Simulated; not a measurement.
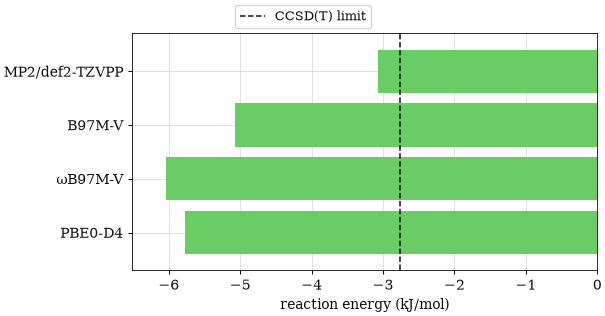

Electronic reaction energy of CH₈BNSi (CBN[SiH3]) + NH₃ (N) → CH₆BN (CBN) + SiNH₅ (N[SiH3]) (SMILES in brackets) at several levels (functionals in def2-TZVPP unless a basis is named), isolated molecules at PBE0-D4 triple-zeta geometries, minima by their frequencies, no zero-point or thermal terms. The line is frozen-core CCSD(T) at the basis limit (MP2 extrapolated from triple and quadruple zeta, plus CCSD(T) less MP2 in a smaller set). The distance of MP2/def2-TZVPP to the limit includes basis error.

**What range do the values span, the line included?**

From −6.0 kJ/mol (ωB97M-V) to −2.8 kJ/mol (CCSD(T) limit).

**Give the values.**

```csv
level,kJ/mol,less CCSD(T) limit
MP2/def2-TZVPP,−3.1,−0.3
B97M-V,−5.1,−2.3
ωB97M-V,−6.0,−3.3
PBE0-D4,−5.8,−3.0
CCSD(T) limit,−2.8,0.0
```

Caveats: one conformer of each flexible molecule.
